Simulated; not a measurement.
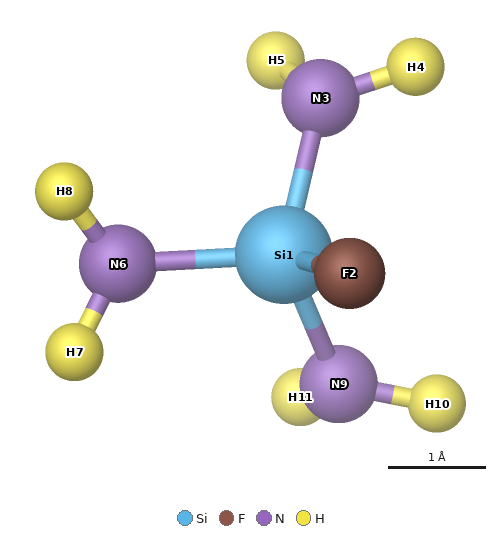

**Figure 1.** The structure as given in the input (ball-and-stick view, seen at a tilt; atoms are numbered from 1 in the order of the input). Bond lengths as drawn: F–Si 1.62 Å, H–N 1.03 Å and N–Si 1.72 to 1.73 Å.

**Molecular dynamics, with input and output: SiN3H6F (part 1 of 5)**

- system: SiN3H6F
- method: RKS CAM-B3LYP/STO-3G

It belongs to a series of runs on one base structure; here: dynamics from the start. Figures and captions count atoms from 1; the log counts them from 0 in places.

Input:
```yaml
crystal:
  periodic: [false, false, false]
  atoms:
    - { symbol: Si, position_ang: [-0.027648, 0.007557, -0.040824] }
    - { symbol: F, position_ang: [-0.067346, -0.092811, 1.577365] }
    - { symbol: "N", position_ang: [1.64598, 0.116676, -0.446987] }
    - { symbol: H, position_ang: [2.308774, -0.58412, -0.07598] }
    - { symbol: H, position_ang: [1.89881, 0.339938, -1.423622] }
    - { symbol: "N", position_ang: [-0.74431, 1.391672, -0.764707] }
    - { symbol: H, position_ang: [-1.770833, 1.496618, -0.710181] }
    - { symbol: H, position_ang: [-0.296715, 2.31097, -0.615534] }
    - { symbol: "N", position_ang: [-0.978927, -1.323859, -0.593689] }
    - { symbol: H, position_ang: [-0.784711, -2.26973, -0.223798] }
    - { symbol: H, position_ang: [-1.177275, -1.392911, -1.606145] }
basis:
  gaussian: { orbitals: STO-3G }
hamiltonian:
  xc: cam_b3lyp
md:
  timestep: 0.25
  n_steps: 150
  ensemble: nvt_langevin
  temperature: 700.0
  initial_velocities: maxwell_boltzmann
  seed: 583677
  friction: 0.02
```

Hardware: 1 thread of Arm Neoverse V2, 24 GiB of memory available, shared host.

Command:
```bash
dft run input.yaml --threads 1 --pin off --max-ram 2048MiB --backend cpu --events-out ev --progress --plain --runs-dir out
```

Log:
```
Engine: dft, aarch64-unknown-linux-gnu
Functional definition: CAM-B3LYP
  parameter alpha = 0.19
  parameter beta = 0.46
  parameter omega = 0.33/bohr
  parameter ac = 0.81
  exchange = (1 - alpha - beta)*b88_x + beta*b88_x_sr(omega) + alpha*exact_x + beta*exact_x_lr(omega)
  correlation = (1 - ac)*vwn5_c + ac*lyp_c
504 factors; integrals over basis functions are off by at most 9.2e-6 eV
187 factors; integrals over basis functions are off by at most 6.5e-7 eV
mean field evaluation 1: about -14966.1699 eV, gradient 3.2e1 eV
mean field evaluation 2: about -14968.5770 eV, gradient 1.7e1 eV
mean field evaluation 4: about -14969.4116 eV, gradient 1.8e-1 eV
mean field evaluation 8: about -14969.3792 eV, gradient 2.4e-3 eV
mean field -14969.37924082 eV, -550.1145404905 hartree, gradient 4.2e-5 eV, S^2 0.000000; 0 other end points of the search recorded, 0 dependent functions left out
the calculation of the forces begins
reference -14969.37934207 eV, -550.1145442112 hartree; 25, 25 occupied and 10, 10 virtual orbitals, 504 factors
md step     0: t =     0.00 fs  T =   636.4 K  F+E_penalty+E_count = -14969.37924082 eV  E_kin = 0.904820 eV  (20 SCF iters)
these checks for a lower state are left out or cut short: starts, cluster_reference, orbital_swaps, neighbouring_geometries, increment
504 factors; integrals over basis functions are off by at most 9.1e-6 eV
187 factors; integrals over basis functions are off by at most 6.4e-7 eV
mean field evaluation 16: about -14969.3734 eV, gradient 4.1e-5 eV
mean field -14969.37336707 eV, -550.1143246342 hartree, gradient 2.5e-5 eV, S^2 0.000000; 0 other end points of the search recorded, 0 dependent functions left out
the calculation of the forces begins
reference -14969.37346823 eV, -550.1143283516 hartree; 25, 25 occupied and 10, 10 virtual orbitals, 504 factors
md step     1: t =     0.25 fs  T =   646.0 K  F+E_penalty+E_count = -14969.37336707 eV  E_kin = 0.918573 eV  (25 SCF iters)
[... from here on the SCF iterations and repeated set-up lines of each step are left out, up to the last step ...]
md step     2: t =     0.50 fs  T =   633.8 K  F+E_penalty+E_count = -14969.35524681 eV  E_kin = 0.901156 eV  (25 SCF iters)
md step     3: t =     0.75 fs  T =   613.1 K  F+E_penalty+E_count = -14969.32647327 eV  E_kin = 0.871763 eV  (25 SCF iters)
md step     4: t =     1.00 fs  T =   586.3 K  F+E_penalty+E_count = -14969.28996012 eV  E_kin = 0.833624 eV  (25 SCF iters)
md step     5: t =     1.25 fs  T =   539.0 K  F+E_penalty+E_count = -14969.24941398 eV  E_kin = 0.766439 eV  (25 SCF iters)
md step     6: t =     1.50 fs  T =   479.7 K  F+E_penalty+E_count = -14969.21038050 eV  E_kin = 0.682134 eV  (25 SCF iters)
md step     7: t =     1.75 fs  T =   452.9 K  F+E_penalty+E_count = -14969.17662010 eV  E_kin = 0.643919 eV  (20 SCF iters)
md step     8: t =     2.00 fs  T =   415.1 K  F+E_penalty+E_count = -14969.14611824 eV  E_kin = 0.590144 eV  (20 SCF iters)
md step     9: t =     2.25 fs  T =   427.5 K  F+E_penalty+E_count = -14969.11710186 eV  E_kin = 0.607857 eV  (20 SCF iters)
md step    10: t =     2.50 fs  T =   436.2 K  F+E_penalty+E_count = -14969.09183418 eV  E_kin = 0.620273 eV  (20 SCF iters)
md step    11: t =     2.75 fs  T =   442.9 K  F+E_penalty+E_count = -14969.07028579 eV  E_kin = 0.629766 eV  (26 SCF iters)
md step    12: t =     3.00 fs  T =   425.0 K  F+E_penalty+E_count = -14969.05332391 eV  E_kin = 0.604316 eV  (26 SCF iters)
md step    13: t =     3.25 fs  T =   368.0 K  F+E_penalty+E_count = -14969.04511981 eV  E_kin = 0.523273 eV  (26 SCF iters)
md step    14: t =     3.50 fs  T =   352.4 K  F+E_penalty+E_count = -14969.04528064 eV  E_kin = 0.501082 eV  (26 SCF iters)
md step    15: t =     3.75 fs  T =   340.0 K  F+E_penalty+E_count = -14969.04643018 eV  E_kin = 0.483452 eV  (26 SCF iters)
md step    16: t =     4.00 fs  T =   318.3 K  F+E_penalty+E_count = -14969.04452021 eV  E_kin = 0.452582 eV  (21 SCF iters)
md step    17: t =     4.25 fs  T =   332.8 K  F+E_penalty+E_count = -14969.03973614 eV  E_kin = 0.473235 eV  (26 SCF iters)
md step    18: t =     4.50 fs  T =   331.9 K  F+E_penalty+E_count = -14969.03285356 eV  E_kin = 0.471857 eV  (26 SCF iters)
md step    19: t =     4.75 fs  T =   314.8 K  F+E_penalty+E_count = -14969.02317702 eV  E_kin = 0.447557 eV  (26 SCF iters)
md step    20: t =     5.00 fs  T =   324.4 K  F+E_penalty+E_count = -14969.00772695 eV  E_kin = 0.461252 eV  (26 SCF iters)
md step    21: t =     5.25 fs  T =   319.2 K  F+E_penalty+E_count = -14968.98927359 eV  E_kin = 0.453860 eV  (26 SCF iters)
md step    22: t =     5.50 fs  T =   299.7 K  F+E_penalty+E_count = -14968.97007825 eV  E_kin = 0.426143 eV  (26 SCF iters)
md step    23: t =     5.75 fs  T =   277.0 K  F+E_penalty+E_count = -14968.95141034 eV  E_kin = 0.393915 eV  (26 SCF iters)
md step    24: t =     6.00 fs  T =   262.3 K  F+E_penalty+E_count = -14968.93701080 eV  E_kin = 0.372987 eV  (20 SCF iters)
md step    25: t =     6.25 fs  T =   268.3 K  F+E_penalty+E_count = -14968.92733025 eV  E_kin = 0.381513 eV  (20 SCF iters)
md step    26: t =     6.50 fs  T =   263.9 K  F+E_penalty+E_count = -14968.92282509 eV  E_kin = 0.375199 eV  (20 SCF iters)
md step    27: t =     6.75 fs  T =   266.4 K  F+E_penalty+E_count = -14968.92309105 eV  E_kin = 0.378823 eV  (21 SCF iters)
md step    28: t =     7.00 fs  T =   272.4 K  F+E_penalty+E_count = -14968.92797508 eV  E_kin = 0.387279 eV  (21 SCF iters)
md step    29: t =     7.25 fs  T =   296.2 K  F+E_penalty+E_count = -14968.93681141 eV  E_kin = 0.421160 eV  (21 SCF iters)
md step    30: t =     7.50 fs  T =   306.1 K  F+E_penalty+E_count = -14968.94985043 eV  E_kin = 0.435207 eV  (21 SCF iters)
md step    31: t =     7.75 fs  T =   341.9 K  F+E_penalty+E_count = -14968.97202244 eV  E_kin = 0.486118 eV  (26 SCF iters)
md step    32: t =     8.00 fs  T =   347.8 K  F+E_penalty+E_count = -14969.00269411 eV  E_kin = 0.494522 eV  (26 SCF iters)
md step    33: t =     8.25 fs  T =   354.4 K  F+E_penalty+E_count = -14969.03702068 eV  E_kin = 0.503878 eV  (26 SCF iters)
md step    34: t =     8.50 fs  T =   371.1 K  F+E_penalty+E_count = -14969.07101551 eV  E_kin = 0.527602 eV  (21 SCF iters)
md step    35: t =     8.75 fs  T =   403.7 K  F+E_penalty+E_count = -14969.10217545 eV  E_kin = 0.573963 eV  (26 SCF iters)
md step    36: t =     9.00 fs  T =   449.4 K  F+E_penalty+E_count = -14969.12696309 eV  E_kin = 0.638978 eV  (26 SCF iters)
md step    37: t =     9.25 fs  T =   493.7 K  F+E_penalty+E_count = -14969.14170054 eV  E_kin = 0.702036 eV  (26 SCF iters)
md step    38: t =     9.50 fs  T =   517.2 K  F+E_penalty+E_count = -14969.14344698 eV  E_kin = 0.735347 eV  (26 SCF iters)
md step    39: t =     9.75 fs  T =   500.5 K  F+E_penalty+E_count = -14969.12904479 eV  E_kin = 0.711616 eV  (26 SCF iters)
md step    40: t =    10.00 fs  T =   493.5 K  F+E_penalty+E_count = -14969.09859397 eV  E_kin = 0.701702 eV  (26 SCF iters)
md step    41: t =    10.25 fs  T =   454.2 K  F+E_penalty+E_count = -14969.05650785 eV  E_kin = 0.645866 eV  (26 SCF iters)
md step    42: t =    10.50 fs  T =   457.8 K  F+E_penalty+E_count = -14969.01086406 eV  E_kin = 0.650898 eV  (25 SCF iters)
md step    43: t =    10.75 fs  T =   405.3 K  F+E_penalty+E_count = -14968.96737757 eV  E_kin = 0.576275 eV  (26 SCF iters)
md step    44: t =    11.00 fs  T =   355.1 K  F+E_penalty+E_count = -14968.93005810 eV  E_kin = 0.504854 eV  (26 SCF iters)
md step    45: t =    11.25 fs  T =   323.7 K  F+E_penalty+E_count = -14968.89890625 eV  E_kin = 0.460279 eV  (26 SCF iters)
md step    46: t =    11.50 fs  T =   308.0 K  F+E_penalty+E_count = -14968.87587381 eV  E_kin = 0.437882 eV  (20 SCF iters)
md step    47: t =    11.75 fs  T =   295.7 K  F+E_penalty+E_count = -14968.86361259 eV  E_kin = 0.420463 eV  (20 SCF iters)
md step    48: t =    12.00 fs  T =   298.5 K  F+E_penalty+E_count = -14968.86128774 eV  E_kin = 0.424444 eV  (26 SCF iters)
md step    49: t =    12.25 fs  T =   327.7 K  F+E_penalty+E_count = -14968.86895183 eV  E_kin = 0.465976 eV  (26 SCF iters)
md step    50: t =    12.50 fs  T =   357.3 K  F+E_penalty+E_count = -14968.88271332 eV  E_kin = 0.507999 eV  (26 SCF iters)
md step    51: t =    12.75 fs  T =   363.9 K  F+E_penalty+E_count = -14968.89829232 eV  E_kin = 0.517405 eV  (22 SCF iters)
md step    52: t =    13.00 fs  T =   416.4 K  F+E_penalty+E_count = -14968.90998794 eV  E_kin = 0.592119 eV  (26 SCF iters)
md step    53: t =    13.25 fs  T =   389.7 K  F+E_penalty+E_count = -14968.91229791 eV  E_kin = 0.554100 eV  (26 SCF iters)
md step    54: t =    13.50 fs  T =   416.4 K  F+E_penalty+E_count = -14968.90960873 eV  E_kin = 0.592010 eV  (26 SCF iters)
md step    55: t =    13.75 fs  T =   397.2 K  F+E_penalty+E_count = -14968.90150608 eV  E_kin = 0.564808 eV  (26 SCF iters)
md step    56: t =    14.00 fs  T =   395.9 K  F+E_penalty+E_count = -14968.88813927 eV  E_kin = 0.562845 eV  (26 SCF iters)
md step    57: t =    14.25 fs  T =   373.0 K  F+E_penalty+E_count = -14968.87328241 eV  E_kin = 0.530326 eV  (26 SCF iters)
md step    58: t =    14.50 fs  T =   404.0 K  F+E_penalty+E_count = -14968.86005337 eV  E_kin = 0.574381 eV  (26 SCF iters)
md step    59: t =    14.75 fs  T =   408.6 K  F+E_penalty+E_count = -14968.84975104 eV  E_kin = 0.581033 eV  (26 SCF iters)
md step    60: t =    15.00 fs  T =   379.5 K  F+E_penalty+E_count = -14968.84470864 eV  E_kin = 0.539654 eV  (20 SCF iters)
md step    61: t =    15.25 fs  T =   386.7 K  F+E_penalty+E_count = -14968.84692849 eV  E_kin = 0.549876 eV  (20 SCF iters)
md step    62: t =    15.50 fs  T =   404.9 K  F+E_penalty+E_count = -14968.85702949 eV  E_kin = 0.575749 eV  (20 SCF iters)
md step    63: t =    15.75 fs  T =   426.6 K  F+E_penalty+E_count = -14968.87636718 eV  E_kin = 0.606522 eV  (20 SCF iters)
md step    64: t =    16.00 fs  T =   454.1 K  F+E_penalty+E_count = -14968.90576400 eV  E_kin = 0.645700 eV  (20 SCF iters)
md step    65: t =    16.25 fs  T =   498.0 K  F+E_penalty+E_count = -14968.94192585 eV  E_kin = 0.708021 eV  (26 SCF iters)
md step    66: t =    16.50 fs  T =   531.9 K  F+E_penalty+E_count = -14968.97944523 eV  E_kin = 0.756312 eV  (26 SCF iters)
md step    67: t =    16.75 fs  T =   536.8 K  F+E_penalty+E_count = -14969.01665880 eV  E_kin = 0.763219 eV  (26 SCF iters)
md step    68: t =    17.00 fs  T =   561.8 K  F+E_penalty+E_count = -14969.05372415 eV  E_kin = 0.798839 eV  (26 SCF iters)
md step    69: t =    17.25 fs  T =   546.7 K  F+E_penalty+E_count = -14969.08633648 eV  E_kin = 0.777329 eV  (26 SCF iters)
md step    70: t =    17.50 fs  T =   541.1 K  F+E_penalty+E_count = -14969.11178525 eV  E_kin = 0.769340 eV  (22 SCF iters)
md step    71: t =    17.75 fs  T =   524.8 K  F+E_penalty+E_count = -14969.13055906 eV  E_kin = 0.746226 eV  (26 SCF iters)
md step    72: t =    18.00 fs  T =   537.8 K  F+E_penalty+E_count = -14969.14280558 eV  E_kin = 0.764636 eV  (26 SCF iters)
md step    73: t =    18.25 fs  T =   563.2 K  F+E_penalty+E_count = -14969.14854098 eV  E_kin = 0.800815 eV  (26 SCF iters)
md step    74: t =    18.50 fs  T =   529.8 K  F+E_penalty+E_count = -14969.14705036 eV  E_kin = 0.753268 eV  (26 SCF iters)
md step    75: t =    18.75 fs  T =   505.5 K  F+E_penalty+E_count = -14969.13963132 eV  E_kin = 0.718700 eV  (26 SCF iters)
md step    76: t =    19.00 fs  T =   495.4 K  F+E_penalty+E_count = -14969.12707517 eV  E_kin = 0.704372 eV  (26 SCF iters)
md step    77: t =    19.25 fs  T =   480.6 K  F+E_penalty+E_count = -14969.10826344 eV  E_kin = 0.683417 eV  (26 SCF iters)
md step    78: t =    19.50 fs  T =   460.9 K  F+E_penalty+E_count = -14969.08626824 eV  E_kin = 0.655298 eV  (26 SCF iters)
md step    79: t =    19.75 fs  T =   434.1 K  F+E_penalty+E_count = -14969.06476222 eV  E_kin = 0.617164 eV  (26 SCF iters)
md step    80: t =    20.00 fs  T =   460.0 K  F+E_penalty+E_count = -14969.04504485 eV  E_kin = 0.654045 eV  (26 SCF iters)
md step    81: t =    20.25 fs  T =   437.2 K  F+E_penalty+E_count = -14969.03150200 eV  E_kin = 0.621581 eV  (26 SCF iters)
md step    82: t =    20.50 fs  T =   427.0 K  F+E_penalty+E_count = -14969.02409382 eV  E_kin = 0.607162 eV  (26 SCF iters)
md step    83: t =    20.75 fs  T =   442.1 K  F+E_penalty+E_count = -14969.01899027 eV  E_kin = 0.628661 eV  (26 SCF iters)
md step    84: t =    21.00 fs  T =   460.0 K  F+E_penalty+E_count = -14969.01863645 eV  E_kin = 0.654067 eV  (26 SCF iters)
md step    85: t =    21.25 fs  T =   466.4 K  F+E_penalty+E_count = -14969.02348715 eV  E_kin = 0.663148 eV  (26 SCF iters)
md step    86: t =    21.50 fs  T =   442.8 K  F+E_penalty+E_count = -14969.02711064 eV  E_kin = 0.629628 eV  (26 SCF iters)
md step    87: t =    21.75 fs  T =   436.0 K  F+E_penalty+E_count = -14969.02615587 eV  E_kin = 0.619933 eV  (22 SCF iters)
md step    88: t =    22.00 fs  T =   447.0 K  F+E_penalty+E_count = -14969.02134274 eV  E_kin = 0.635525 eV  (26 SCF iters)
md step    89: t =    22.25 fs  T =   388.5 K  F+E_penalty+E_count = -14969.01111133 eV  E_kin = 0.552350 eV  (26 SCF iters)
md step    90: t =    22.50 fs  T =   387.7 K  F+E_penalty+E_count = -14968.99604603 eV  E_kin = 0.551192 eV  (26 SCF iters)
md step    91: t =    22.75 fs  T =   368.6 K  F+E_penalty+E_count = -14968.97831139 eV  E_kin = 0.524103 eV  (26 SCF iters)
md step    92: t =    23.00 fs  T =   366.9 K  F+E_penalty+E_count = -14968.96137632 eV  E_kin = 0.521635 eV  (26 SCF iters)
md step    93: t =    23.25 fs  T =   366.3 K  F+E_penalty+E_count = -14968.94534189 eV  E_kin = 0.520857 eV  (26 SCF iters)
md step    94: t =    23.50 fs  T =   367.4 K  F+E_penalty+E_count = -14968.93088879 eV  E_kin = 0.522455 eV  (26 SCF iters)
md step    95: t =    23.75 fs  T =   343.9 K  F+E_penalty+E_count = -14968.91777863 eV  E_kin = 0.488907 eV  (26 SCF iters)
md step    96: t =    24.00 fs  T =   338.6 K  F+E_penalty+E_count = -14968.90838338 eV  E_kin = 0.481489 eV  (26 SCF iters)
md step    97: t =    24.25 fs  T =   346.5 K  F+E_penalty+E_count = -14968.90374169 eV  E_kin = 0.492647 eV  (26 SCF iters)
md step    98: t =    24.50 fs  T =   365.0 K  F+E_penalty+E_count = -14968.90251596 eV  E_kin = 0.518997 eV  (26 SCF iters)
md step    99: t =    24.75 fs  T =   393.7 K  F+E_penalty+E_count = -14968.90459616 eV  E_kin = 0.559770 eV  (26 SCF iters)
md step   100: t =    25.00 fs  T =   404.5 K  F+E_penalty+E_count = -14968.90908087 eV  E_kin = 0.575115 eV  (26 SCF iters)
md step   101: t =    25.25 fs  T =   392.4 K  F+E_penalty+E_count = -14968.91707830 eV  E_kin = 0.557988 eV  (26 SCF iters)
md step   102: t =    25.50 fs  T =   384.7 K  F+E_penalty+E_count = -14968.92858420 eV  E_kin = 0.547025 eV  (26 SCF iters)
md step   103: t =    25.75 fs  T =   432.4 K  F+E_penalty+E_count = -14968.94430951 eV  E_kin = 0.614795 eV  (26 SCF iters)
md step   104: t =    26.00 fs  T =   437.3 K  F+E_penalty+E_count = -14968.96299292 eV  E_kin = 0.621809 eV  (21 SCF iters)
md step   105: t =    26.25 fs  T =   446.6 K  F+E_penalty+E_count = -14968.98211467 eV  E_kin = 0.634949 eV  (26 SCF iters)
md step   106: t =    26.50 fs  T =   482.8 K  F+E_penalty+E_count = -14968.99959375 eV  E_kin = 0.686421 eV  (26 SCF iters)
md step   107: t =    26.75 fs  T =   503.6 K  F+E_penalty+E_count = -14969.01290796 eV  E_kin = 0.716052 eV  (26 SCF iters)
md step   108: t =    27.00 fs  T =   493.0 K  F+E_penalty+E_count = -14969.01937517 eV  E_kin = 0.700912 eV  (26 SCF iters)
md step   109: t =    27.25 fs  T =   532.2 K  F+E_penalty+E_count = -14969.01737968 eV  E_kin = 0.756687 eV  (26 SCF iters)
md step   110: t =    27.50 fs  T =   538.7 K  F+E_penalty+E_count = -14969.00585634 eV  E_kin = 0.765927 eV  (26 SCF iters)
md step   111: t =    27.75 fs  T =   525.2 K  F+E_penalty+E_count = -14968.98570506 eV  E_kin = 0.746775 eV  (26 SCF iters)
md step   112: t =    28.00 fs  T =   515.4 K  F+E_penalty+E_count = -14968.96049701 eV  E_kin = 0.732880 eV  (26 SCF iters)
md step   113: t =    28.25 fs  T =   507.4 K  F+E_penalty+E_count = -14968.93500877 eV  E_kin = 0.721435 eV  (26 SCF iters)
md step   114: t =    28.50 fs  T =   525.1 K  F+E_penalty+E_count = -14968.91229144 eV  E_kin = 0.746562 eV  (26 SCF iters)
md step   115: t =    28.75 fs  T =   476.9 K  F+E_penalty+E_count = -14968.89268261 eV  E_kin = 0.678079 eV  (26 SCF iters)
md step   116: t =    29.00 fs  T =   425.1 K  F+E_penalty+E_count = -14968.87940160 eV  E_kin = 0.604411 eV  (26 SCF iters)
md step   117: t =    29.25 fs  T =   396.8 K  F+E_penalty+E_count = -14968.87580492 eV  E_kin = 0.564141 eV  (26 SCF iters)
md step   118: t =    29.50 fs  T =   413.8 K  F+E_penalty+E_count = -14968.88157069 eV  E_kin = 0.588315 eV  (26 SCF iters)
md step   119: t =    29.75 fs  T =   466.0 K  F+E_penalty+E_count = -14968.89637987 eV  E_kin = 0.662611 eV  (26 SCF iters)
md step   120: t =    30.00 fs  T =   461.8 K  F+E_penalty+E_count = -14968.91407696 eV  E_kin = 0.656674 eV  (26 SCF iters)
md step   121: t =    30.25 fs  T =   503.5 K  F+E_penalty+E_count = -14968.92688854 eV  E_kin = 0.715854 eV  (22 SCF iters)
md step   122: t =    30.50 fs  T =   537.8 K  F+E_penalty+E_count = -14968.93401991 eV  E_kin = 0.764739 eV  (26 SCF iters)
md step   123: t =    30.75 fs  T =   537.9 K  F+E_penalty+E_count = -14968.93144929 eV  E_kin = 0.764819 eV  (26 SCF iters)
md step   124: t =    31.00 fs  T =   543.5 K  F+E_penalty+E_count = -14968.91557910 eV  E_kin = 0.772825 eV  (26 SCF iters)
md step   125: t =    31.25 fs  T =   521.4 K  F+E_penalty+E_count = -14968.88872052 eV  E_kin = 0.741298 eV  (26 SCF iters)
md step   126: t =    31.50 fs  T =   509.0 K  F+E_penalty+E_count = -14968.85535997 eV  E_kin = 0.723728 eV  (26 SCF iters)
md step   127: t =    31.75 fs  T =   475.2 K  F+E_penalty+E_count = -14968.81821814 eV  E_kin = 0.675598 eV  (26 SCF iters)
md step   128: t =    32.00 fs  T =   467.6 K  F+E_penalty+E_count = -14968.78111468 eV  E_kin = 0.664877 eV  (26 SCF iters)
md step   129: t =    32.25 fs  T =   463.3 K  F+E_penalty+E_count = -14968.74593998 eV  E_kin = 0.658709 eV  (26 SCF iters)
md step   130: t =    32.50 fs  T =   443.7 K  F+E_penalty+E_count = -14968.71351454 eV  E_kin = 0.630917 eV  (26 SCF iters)
md step   131: t =    32.75 fs  T =   425.2 K  F+E_penalty+E_count = -14968.69115383 eV  E_kin = 0.604530 eV  (26 SCF iters)
md step   132: t =    33.00 fs  T =   438.3 K  F+E_penalty+E_count = -14968.68502604 eV  E_kin = 0.623163 eV  (26 SCF iters)
md step   133: t =    33.25 fs  T =   482.7 K  F+E_penalty+E_count = -14968.69378784 eV  E_kin = 0.686325 eV  (26 SCF iters)
md step   134: t =    33.50 fs  T =   482.0 K  F+E_penalty+E_count = -14968.71252857 eV  E_kin = 0.685350 eV  (26 SCF iters)
md step   135: t =    33.75 fs  T =   504.8 K  F+E_penalty+E_count = -14968.73657059 eV  E_kin = 0.717778 eV  (26 SCF iters)
md step   136: t =    34.00 fs  T =   509.9 K  F+E_penalty+E_count = -14968.76472606 eV  E_kin = 0.724952 eV  (26 SCF iters)
md step   137: t =    34.25 fs  T =   533.8 K  F+E_penalty+E_count = -14968.79251084 eV  E_kin = 0.759007 eV  (26 SCF iters)
md step   138: t =    34.50 fs  T =   550.5 K  F+E_penalty+E_count = -14968.81684195 eV  E_kin = 0.782718 eV  (22 SCF iters)
md step   139: t =    34.75 fs  T =   565.7 K  F+E_penalty+E_count = -14968.83687848 eV  E_kin = 0.804313 eV  (26 SCF iters)
md step   140: t =    35.00 fs  T =   594.6 K  F+E_penalty+E_count = -14968.85156052 eV  E_kin = 0.845469 eV  (26 SCF iters)
md step   141: t =    35.25 fs  T =   628.3 K  F+E_penalty+E_count = -14968.86188869 eV  E_kin = 0.893329 eV  (26 SCF iters)
md step   142: t =    35.50 fs  T =   620.3 K  F+E_penalty+E_count = -14968.86505908 eV  E_kin = 0.881953 eV  (26 SCF iters)
md step   143: t =    35.75 fs  T =   623.7 K  F+E_penalty+E_count = -14968.86335577 eV  E_kin = 0.886850 eV  (26 SCF iters)
md step   144: t =    36.00 fs  T =   597.3 K  F+E_penalty+E_count = -14968.85770981 eV  E_kin = 0.849302 eV  (26 SCF iters)
md step   145: t =    36.25 fs  T =   563.0 K  F+E_penalty+E_count = -14968.84807657 eV  E_kin = 0.800481 eV  (26 SCF iters)
```

Cost: the CAM-B3LYP/STO-3G dynamics run behind this (11 atoms in its input) took 5.2 min on one thread of Arm Neoverse V2. The machine was shared, and the program was a development build.
